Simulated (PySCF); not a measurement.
```xyz
13
charge 0, multiplicity 1
F     1.6148    1.5393   -2.3779
C     1.9481    0.6631   -1.4651
F     3.2031    0.3179   -1.5330
C     1.0810    0.1763   -0.5627
F     1.5615   -0.7127    0.3137
C    -0.3082    0.5550   -0.5033
C    -1.2417    0.1387    0.3676
F    -2.4829    0.6062    0.2258
C    -1.1159   -0.8012    1.5053
Cl   -1.9640   -2.3463    1.1612
H    -0.6363    1.2662   -1.2643
H    -0.0695   -1.0319    1.7197
H    -1.5954   -0.3689    2.3945
```

Work out the structure from the coordinates.

Formula C5H3ClF4. As SMILES it reads `FC(F)=C(F)/C=C(/F)CCl`. It has no ring. Among its groups: alkene, C–F bond, C–Cl bond. The point group is C1. Coordination: 4 C trigonal planar; 1 C tetrahedral.

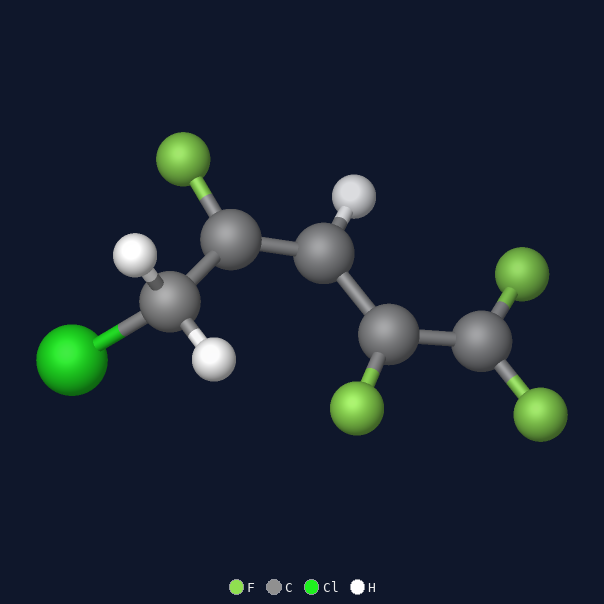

Figure drawn from computed geometries.

Cost: the PBE0/pcSseg-1 NMR shielding run behind this (13 atoms in its input) took 47 s of wall time on one thread (processor not recorded).
